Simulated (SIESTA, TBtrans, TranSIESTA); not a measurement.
# Green-function transport: Ag(111) with the stacking steps - + -, part 5 of 5

Which level of theory is enough for the transmission of Ag(111) with the stacking steps - + -? The current runs along the third cell vector; the first and last atoms are layers of the leads.

SIESTA 5.4.2, TranSIESTA 5.4.2 and TBtrans 5.4.2; PBE, numerical atomic orbitals (DZP), PseudoDojo norm-conserving files converted to PSML; other levels are named step by step (the session's first sound run).

So far, transmission at the Fermi level: step 4 (T(E) at 0 V, case PBE, DZP) 0.784; step 6 (case periodic cell) 0.779; step 8 (case energy shift 0.02 Ry) 0.781; step 10 (case basis SZP) 0.802; step 12 (case basis SZ) 0.797.

### 15. The junction at zero bias, case period 7.9068 Å

This step: PBE, numerical atomic orbitals (DZP), PseudoDojo norm-conserving files converted to PSML; open system by non-equilibrium Green functions (TranSIESTA 5.4.2).

System of this step: Ag(111) with the stacking steps - + -. The cell holds 16 atoms: 16 Ag. Its edges and angles: a = 2.934 Å, b = 2.934 Å, c = 38.336 Å, α = 90.0°, β = 90.0°, γ = 60.0°. Regions: left electrode layer, 3 atoms (3 Ag); scattering region, 10 atoms (10 Ag); right electrode layer, 3 atoms (3 Ag). The structure's axis is c.

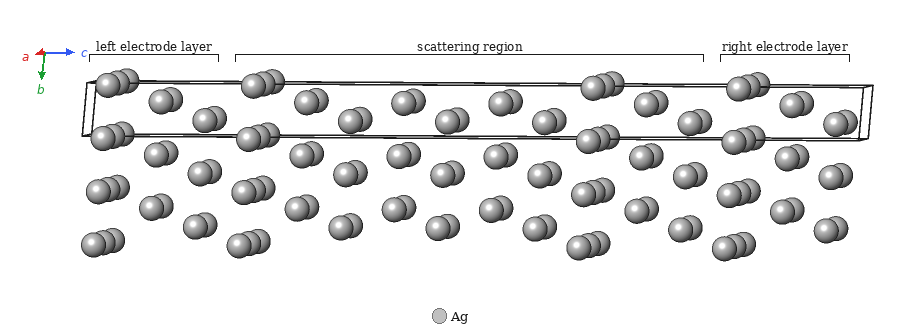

The cell of this step (silver light grey). 2×3×1 cells are drawn. Some periodic images of atoms are drawn too.

Changed here: period 7.9068 Å.

The input, DEV.fdf:

```
SystemLabel DEV
NumberOfAtoms 16
NumberOfSpecies 1
%block ChemicalSpeciesLabel
  1 47 Ag
%endblock ChemicalSpeciesLabel
LatticeConstant 1.0 Ang
%block LatticeVectors
  2.934493 0.000000 0.000000
  1.467247 2.541346 0.000000
  0.000000 0.000000 38.336058
%endblock LatticeVectors
AtomicCoordinatesFormat Ang
%block AtomicCoordinatesAndAtomicSpecies
  0.000000 0.000000 1.198002 1
  1.467247 0.847115 3.594005 1
  2.934493 1.694230 5.990009 1
  0.000000 0.000000 8.386013 1
  1.467247 0.847115 10.782016 1
  2.934493 1.694230 13.178020 1
  1.467247 0.847115 15.574024 1
  2.934493 1.694230 17.970027 1
  1.467247 0.847115 20.366031 1
  2.934493 1.694230 22.762034 1
  0.000000 0.000000 25.158038 1
  1.467247 0.847115 27.554042 1
  2.934493 1.694230 29.950045 1
  0.000000 0.000000 32.346049 1
  1.467247 0.847115 34.742052 1
  2.934493 1.694230 37.138056 1
%endblock AtomicCoordinatesAndAtomicSpecies
XC.Functional GGA
XC.Authors PBE
PAO.BasisSize DZP
PAO.EnergyShift 0.01 Ry
PAO.SplitNorm 0.15
Mesh.Cutoff 300 Ry
ElectronicTemperature 300 K
Spin non-polarized
MaxSCFIterations 75
SCF.MustConverge true
SCF.DM.Tolerance 0.002
SCF.H.Tolerance 0.03 eV
TS.SCF.DM.Tolerance 0.0001
TS.SCF.H.Tolerance 2.205e-04 Ry
SCF.Mixer.Method Pulay
SCF.Mixer.Weight 0.05
SCF.Mixer.History 10
WriteMullikenPop 1
%block kgrid.MonkhorstPack
  10 0 0 0.0
  0 10 0 0.0
  0 0 2 0.0
%endblock kgrid.MonkhorstPack
%block TS.Elecs
  Left
  Right
%endblock TS.Elecs
%block TS.Elec.Left
  HS ELEC.TSHS
  DM-init bulk
  chemical-potential Left
  semi-inf-direction -A3
  electrode-position 1
  bulk true
  Eta 0.0001 eV
  Out-of-core true
  tbt.Out-of-core false
%endblock TS.Elec.Left
%block TS.Elec.Right
  HS ELEC.TSHS
  DM-init bulk
  chemical-potential Right
  semi-inf-direction +A3
  electrode-position end -1
  bulk true
  Eta 0.0001 eV
  Out-of-core true
  tbt.Out-of-core false
%endblock TS.Elec.Right
%block TS.ChemPots
  Left
  Right
%endblock TS.ChemPots
%block TS.ChemPot.Left
  mu V/2
  contour.eq
    begin
      C-Left
      T-Left
    end
%endblock TS.ChemPot.Left
%block TS.Contour.C-Left
  part circle
  from -110.0 eV + V/2 to -10 kT + V/2
  points 40
  method g-legendre
%endblock TS.Contour.C-Left
%block TS.Contour.T-Left
  part tail
  from prev to inf
  points 10
  method g-fermi
%endblock TS.Contour.T-Left
%block TS.ChemPot.Right
  mu -V/2
  contour.eq
    begin
      C-Right
      T-Right
    end
%endblock TS.ChemPot.Right
%block TS.Contour.C-Right
  part circle
  from -110.0 eV - V/2 to -10 kT - V/2
  points 40
  method g-legendre
%endblock TS.Contour.C-Right
%block TS.Contour.T-Right
  part tail
  from prev to inf
  points 10
  method g-fermi
%endblock TS.Contour.T-Right
TS.Elecs.Neglect.Principal true
TS.Contours.Eq.Pole 2.5 eV
%block TS.Contours.nEq
  neq
%endblock TS.Contours.nEq
%block TS.Contour.nEq.neq
  part line
  from -|V|/2 - 5 kT to |V|/2 + 5 kT
  delta 0.02 eV
  method mid-rule
%endblock TS.Contour.nEq.neq
Diag.ParallelOverK true
SaveElectrostaticPotential true
DM.UseSaveDM true
SolutionMethod transiesta
TS.Voltage 0 eV
TS.SCF.dQ.Converge false
TS.Contours.nEq.Eta 0.005 eV
```

Launch:

```console
$ OMP_NUM_THREADS=1 mpirun -n 4 siesta DEV.fdf > dzp.v0.scf0.out
```

Output:

```text
[set-up: chosen lines alone; mixer, timer, moment and ruler lines and repeats of a warning are left out throughout]
                           *  WELCOME TO SIESTA  *
reinit: Reading from file DEV.fdf
reinit: System Label: DEV
Semicore shell(s) with  8 electrons included in the valence for Ag
# WARNING: This information might be incomplete!
siesta: System type = bulk
initatomlists: Number of atoms, orbitals, and projectors:     16   304   288
redata: Spin configuration                          = none
redata: Mesh Cutoff                                 =   300.0000 Ry
redata: Max. number of SCF Iter                     =       75
Total number of electrons:   304.000000
siesta: k-grid: Number of k-points = 116
Electrode: Left has very few k-points in the semi-infinite direction, at least 20 is recommended.
ts: Voltage                                         =    0.0000 Volts
ts: Electronic temperature                          =  300.000000 K
ts: Solution method                                 =    BTD
ts:           >> Electrodes <<
ts: >> Left
ts:   Semi-infinite direction for electrode         = negative wrt. E3
ts:   Chemical shift                                =    0.000000 eV
ts:   Electronic temperature                        =  300.000000 K
ts:   Bulk H, S in electrode region                 =    T
ts: >> Right
ts:   Semi-infinite direction for electrode         = positive wrt. E3
ts:   Chemical shift                                =    0.000000 eV
ts:   Electronic temperature                        =  300.000000 K
ts:   Bulk H, S in electrode region                 =    T
ts:            >> Residual contour <<
ts:    Number of poles                              =   16
ts:          >> Equilibrium contour <<
 Left principal cell is perfect!
 Right principal cell is perfect!
Attempting to read DM, EDM from TSDE file... Failed...
Attempting to read DM from file... Failed...
transiesta: Initialization run using siesta
InitMesh: MESH = 30 x 30 x 400 = 360000
InitMesh: Mesh cutoff (required, used) =   300.000   300.890 Ry
[...]
iscf     Eharris(eV)        E_KS(eV)     FreeEng(eV)     dDmax    Ef(eV) dHmax(eV)
   scf:    1   -67250.157435   -67403.568401   -67403.592225  1.411835 -0.324616 16.222507
   scf:    2   -67282.458186   -67374.158647   -67374.176247  0.186269 -0.361396143.575416
   scf:    3   -67408.649659   -67392.425726   -67392.443646  0.009316 -0.467103117.086833
   scf:    4   -67448.860143   -67437.888993   -67437.907124  0.208855 -1.074836 24.508273
   scf:    5   -67445.997662   -67458.804940   -67458.814292  0.690579 -3.174562 72.322594
   scf:    6   -67472.618495   -67466.346869   -67466.356474  0.024911 -3.153691 51.194778
   scf:    7   -67475.183516   -67471.422318   -67471.432635  0.020177 -3.133471 29.990803
   scf:    8   -67473.689647   -67472.650225   -67472.660581  0.004906 -3.123785 21.907500
   scf:    9   -67472.483376   -67472.567386   -67472.577740  0.000414 -3.124125 22.538852
   scf:   10   -67474.399594   -67474.030326   -67474.040892  0.015670 -3.178482  3.116464
   scf:   11   -67467.345605   -67471.975320   -67471.986444  0.019945 -3.184378 26.774716
   scf:   12   -67474.076962   -67474.063584   -67474.074210  0.015148 -3.164381  0.446915
   scf:   13   -67473.926461   -67474.018439   -67474.028894  0.027559 -3.243319  3.801885
   scf:   14   -67473.910049   -67474.033803   -67474.044155  0.009752 -3.234905  3.154126
   scf:   15   -67473.990685   -67474.013451   -67474.023733  0.004259 -3.255230  4.059249
   scf:   16   -67474.044591   -67474.029831   -67474.040114  0.002611 -3.258915  3.305357
   scf:   17   -67474.051013   -67474.040888   -67474.051177  0.001533 -3.260437  2.789444
   scf:   18   -67474.075086   -67474.061627   -67474.071950  0.001909 -3.262537  1.354145
   scf:   19   -67474.068587   -67474.065647   -67474.075981  0.000963 -3.264755  0.786447
   scf:   20   -67474.065701   -67474.067389   -67474.077749  0.001537 -3.267129  0.248912
   scf:   21   -67474.067714   -67474.067614   -67474.077974  0.000691 -3.265490  0.064258
   scf:   22   -67474.067629   -67474.067629   -67474.077991  0.000398 -3.264133  0.002521
SCF Convergence by DM+H criterion
max |DM_out - DM_in|         :     0.0003975011
max |H_out - H_in|      (eV) :     0.0025208303
SCF cycle converged after 22 iterations
[...]
*  WELCOME TO TRANSIESTA  *
[...]
transiesta: Initializing bulk DM in electrodes.
[...]
transiesta: Charge distribution, target =    304.00000
Total charge                  [Q]  :    304.10595
Device                        [D]  :    189.72661
Left                          [E1] :    56.77976
Left                 / device [C1] :     0.27335
Right                         [E2] :    56.77976
Right                / device [C2] :     0.27334
Other                         [O]  :      0.27314
Excess charge                [dQ]  :  1.05952E-01
ts-q:         D        E1        C1        E2        C2         dQ
ts-q:   190.377    56.780     0.386    56.780     0.387  0.982E+00
[...]
iscf     Eharris(eV)        E_KS(eV)     FreeEng(eV)     dDmax    Ef(eV) dHmax(eV)
[... further lines left out ...]
ts-q:   190.231    56.780     0.262    56.780     0.251  0.577E+00
ts-scf:   11   -75795.567648   -75798.898764   -75798.898764  0.048175 -3.264133 16.100708
ts-q:   190.179    56.780     0.243    56.780     0.240  0.495E+00
ts-scf:   12   -75799.051816   -75799.526920   -75799.526920  0.041017 -3.264133  3.732075
ts-q:   190.144    56.780     0.243    56.780     0.243  0.463E+00
ts-scf:   13   -75799.534712   -75799.610376   -75799.610376  0.008878 -3.264133  1.735986
ts-q:   190.164    56.780     0.243    56.780     0.243  0.482E+00
ts-scf:   14   -75799.720155   -75799.651069   -75799.651069  0.001100 -3.264133  0.823980
ts-q:   190.164    56.780     0.243    56.780     0.243  0.483E+00
ts-scf:   15   -75799.651753   -75799.651236   -75799.651236  0.000772 -3.264133  0.709124
ts-q:   190.178    56.780     0.243    56.780     0.243  0.497E+00
ts-scf:   16   -75799.691248   -75799.663222   -75799.663222  0.002493 -3.264133  0.070684
ts-q:   190.180    56.780     0.242    56.780     0.242  0.497E+00
ts-scf:   17   -75799.584776   -75799.623774   -75799.623774  0.002250 -3.264133  0.061871
ts-q:   190.179    56.780     0.242    56.780     0.242  0.496E+00
ts-scf:   18   -75799.596899   -75799.611045   -75799.611045  0.000332 -3.264133  0.022738
ts-q:   190.180    56.780     0.242    56.780     0.242  0.496E+00
ts-scf:   19   -75799.559966   -75799.585705   -75799.585705  0.000972 -3.264133  0.017263
ts-q:   190.180    56.780     0.241    56.780     0.241  0.496E+00
ts-scf:   20   -75799.538923   -75799.562320   -75799.562320  0.001078 -3.264133  0.012899
ts-q:   190.180    56.780     0.241    56.780     0.241  0.495E+00
ts-scf:   21   -75799.560071   -75799.561329   -75799.561329  0.000122 -3.264133  0.006339
ts-q:   190.180    56.780     0.241    56.780     0.241  0.496E+00
ts-scf:   22   -75799.560668   -75799.560957   -75799.560957  0.000084 -3.264133  0.002918
SCF Convergence by DM+H criterion
max |DM_out - DM_in|         :     0.0000838412
max |H_out - H_in|      (eV) :     0.0029178361
     Q(TS) - Q(dev)          :     0.4955030249
SCF cycle converged after 22 iterations
[...]
siesta: E_KS(eV) =           -67471.9098
[...]
Max    3.769268    constrained
[...]
Max    3.669823    constrained
[...]
transiesta: Charge distribution, target =    304.00000
Total charge                  [Q]  :    304.49550
Device                        [D]  :    190.18020
Left                          [E1] :    56.77976
Left                 / device [C1] :     0.24120
Right                         [E2] :    56.77976
Right                / device [C2] :     0.24145
Other                         [O]  :      0.27314
Excess charge                [dQ]  :  4.95503E-01
[...]
siesta: Final energy (eV):
siesta:  Band Struct. =  -10026.519616
siesta:       Kinetic =   23063.922479
siesta:       Hartree =   15509.542003
siesta:         Edftu =       0.000000
siesta:       Eso     =       0.000000
siesta:    Ext. field =       0.000000
siesta:         Exch. =   -9530.647629
siesta:         Corr. =    -552.289322
siesta:     Bulk bias =       0.000000
siesta:   Exch.-corr. =  -10082.936950
siesta:  Ion-electron =  -55667.490918
siesta:       Ion-ion =  -40294.946447
siesta:       Ekinion =       0.000000
siesta: D3 dispersion =       0.000000
siesta:         Total =  -67471.909833
ts:         E-dN  =       0.000000
ts:     Band Stru =   -6233.259016
ts:       Kinetic =   14415.894590
ts:      Ion-elec =  -55347.114152
ts:         Total =  -75799.560957
siesta:         Fermi =      -3.264133
siesta: Atomic forces (eV/Ang):
siesta:      1   -0.000004   -0.000002    0.614063
siesta:      2   -0.000002   -0.000001   -0.033204
siesta:      3    0.000009    0.000006    3.768548
siesta:      4    0.000001   -0.000000   -3.669493
siesta:      5   -0.000000    0.000001    0.017721
siesta:      6   -0.000018   -0.000009   -0.015008
siesta:      7    0.000016    0.000009   -0.004117
siesta:      8   -0.000016   -0.000008    0.029831
siesta:      9    0.000015    0.000009   -0.042614
siesta:     10    0.000001    0.000002   -0.004538
siesta:     11    0.000001   -0.000000    0.025964
siesta:     12   -0.000001    0.000000   -0.007672
siesta:     13   -0.000000    0.000001    3.669823
siesta:     14   -0.000007   -0.000005   -3.769268
siesta:     15    0.000000    0.000001    0.034443
siesta:     16    0.000005    0.000002   -0.614484
siesta: ----------------------------------------
siesta:    Tot   -0.000001    0.000006   -0.000007
[...]
WARNING: BASIS_ENTHALPY and BASIS_HARRIS_ENTHALPY files are deprecated. They will be removed in future releases.
[...]
Mulliken Atomic Populations:
Atom #   charge [q] valence [e]  Species
     1    -0.002829   19.002829  Ag
     2    -0.048212   19.048212  Ag
     3     0.014115   18.985885  Ag
     4    -0.080049   19.080049  Ag
     5    -0.032695   19.032695  Ag
     6    -0.037025   19.037025  Ag
     7    -0.030093   19.030093  Ag
     8    -0.030251   19.030251  Ag
     9    -0.035806   19.035806  Ag
    10    -0.024796   19.024796  Ag
    11    -0.033775   19.033775  Ag
    12    -0.039534   19.039534  Ag
    13    -0.077501   19.077501  Ag
    14     0.014076   18.985924  Ag
    15    -0.048199   19.048199  Ag
    16    -0.002930   19.002930  Ag
--------------------
 Total    -0.495503
[...]
Job completed
Job completed
```

The job ended after 2.8 min (4 MPI ranks of Arm Neoverse V2, shared host; peak memory 0.9 GiB).

The run finished; it serves as a test, and its numbers are not taken as the result.

Side by side:

```
                            quantity  this run  sound run  difference
excess charge of the open region (e)     0.496   -0.00296       0.499
```

The two runs differ clearly in the excess charge of the open region: 0.496 e against -0.00296 e.

### 16. Transmission at zero bias, case period 7.9068 Å

This step: PBE, numerical atomic orbitals (DZP), PseudoDojo norm-conserving files converted to PSML; open system by non-equilibrium Green functions (TBtrans 5.4.2).

The input, TBT.fdf:

```
TS.Voltage 0 eV
%block TBT.k
  18 0 0 0.0
  0 18 0 0.0
  0 0 1 0.0
%endblock TBT.k
%block TBT.Contour.line
  from -1.02 eV to 1.02 eV
  delta 0.04 eV
  method mid-rule
%endblock TBT.Contour.line
TBT.T.Bulk true
TBT.DOS.Gf true
TBT.T.Eig 0
TBT.Elecs.Eta 0.0001 eV
%include DEV.fdf
```

Launch:

```console
$ OMP_NUM_THREADS=1 mpirun -n 4 tbtrans TBT.fdf > dzp.v0.tbt0.out
```

Output:

```text
[set-up: chosen lines alone; mixer, timer, moment and ruler lines and repeats of a warning are left out throughout]
                           *  WELCOME TO TBtrans  *
reinit: Reading from file TBT.fdf
reinit: System Label: DEV
tbt: Number of transport k-points = 164
tbt: Electronic temperature (reference)             =  300.0000 K
tbt: No applied bias
tbt:           >> Electrodes <<
tbt: >> Left
tbt:   Chemical shift                               =    0.000000 eV
tbt:   Electronic temperature                       =  300.000000 K
tbt:   Electrode self-energy imaginary Eta          =  0.1000E-03 eV
tbt: >> Right
tbt:   Chemical shift                               =    0.000000 eV
tbt:   Electronic temperature                       =  300.000000 K
tbt:   Electrode self-energy imaginary Eta          =  0.1000E-03 eV
ts:              >> TBtrans contour <<
 Left principal cell is perfect!
 Right principal cell is perfect!
Region (10): [A]-device
  [ 4 -- 13 ]
  [ 1 -- 3 ]
  [ 4 -- 6 ]
  [ 14 -- 16 ]
  [ 11 -- 13 ]
Region (6): [TRI] device region
tbt: [memory] sum of electrode and sparse: 5.102 MB
tbt: Estimated file size of DEV.TBT.nc: 9.805 MB
[...]
Currents (ensure entire Fermi function window):
Left -> Right, V [V] / I [A]:  0.00000     V /  0.00000     A
Left -> Right, V [V] / P [W]:  0.00000     V /  0.00000     W
```

It took 39 s on 4 MPI ranks; peak memory 0.22 GiB.

The run finished; it serves as a test, and its numbers are not taken as the result.

Side by side:

```
                       quantity  this run  sound run  difference
transmission at the Fermi level   0.45091    0.78393      -0.333
      open channels of the lead   0.57382    0.80534      -0.232
               conductance (G₀)   0.46140    0.78832      -0.327
    conductance per area (S/m²)  4.794e14   8.190e14     -3.4e14
```

The two runs differ clearly in the transmission at the Fermi level: 0.451 against 0.784.

### 17. Summary of results

```json
{"conductance, PBE, DZP": "0.788 G₀", "conductance, periodic cell": "0.784 G₀", "conductance, energy shift 0.02 Ry": "0.782 G₀", "conductance, basis SZP": "0.795 G₀", "conductance, basis SZ": "0.796 G₀"}
```

In words: The conductance is 0.788 G0 by PBE, DZP and spans 0.782 (energy shift 0.02 Ry) to 0.796 G0 (basis SZ) over the 5 levels of the ladder counted here; side tests aren't counted. So the choice moves it by 1.8 %; the share of each level's own lead channels that is reflected runs from 0.15 to 3.4 %. In the case PBE, DZP the junction passes 97 % of what the lead's channels allow, close to ballistic. Among rungs that give a conductance the cost spans 2.1 to 13 core-minutes on shared hosts, where costs within about 30 % count as alike and the number of cycles enters too; among the ladder's rungs the cheapest within 10 % of the conductance by PBE, DZP is basis SZ, a match at the Fermi level that need not hold over the whole curve. The geometry stands as built, unrelaxed. The transverse mesh and the energy step were not refined, so the conductance is not shown to be converged. TranSIESTA warns that the electrodes have fewer than the 20 k-points along the current that it recommends. Of the session's 19 records, 4 are not shown: repeated electrode runs and relaxations, cycles of the same form as earlier ones, some side tests of settings, or summaries that rest on unsound runs.

[Logs are printed without paths, hosts, clocks, repeated set-up lines and the standing remarks that a program may print on its own settings, such as how far it seeks lower states.]

[Hosts, paths, dates, database ids (printed as entryN), source tags and the programs' standing remarks are cut or masked in the printed files.]

[The hand estimate by Mott's formula is printed only where it lies within 25 % of the full integral.]
